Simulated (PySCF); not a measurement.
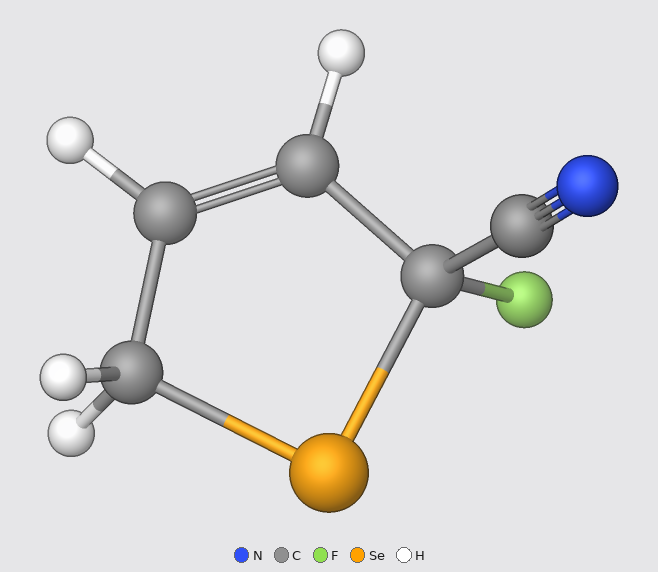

The geometry was computed by an optimisation with GFN2-xTB. No frequency run is at hand to confirm it as a minimum. Properties computed with CAM-B3LYP/def2-SVPD, gas phase (PySCF 2.14.0). Excitations: vertical, linear response.

> Estimate the brightest of the 8 lowest singlets.

6.53 eV.

> What is the lowest vertical singlet excitation?

4.15 eV.

> Give the mean static polarisability at this level.

85.6 bohr³.

> Give the LUMO energy (Kohn–Sham orbital) at this level.

−0.32 eV.

The geometry is semi-empirical. Around Se such bond lengths and angles can be off by a tenth of an ångström or more and by several degrees, and values that hang on the shape move with them.

Cost: the TDDFT CAM-B3LYP/def2-SVPD run behind this (12 atoms in its input) took 96 s of wall time on one thread of Arm Neoverse N1, with a peak memory of 1 GiB. The host was shared with other jobs.
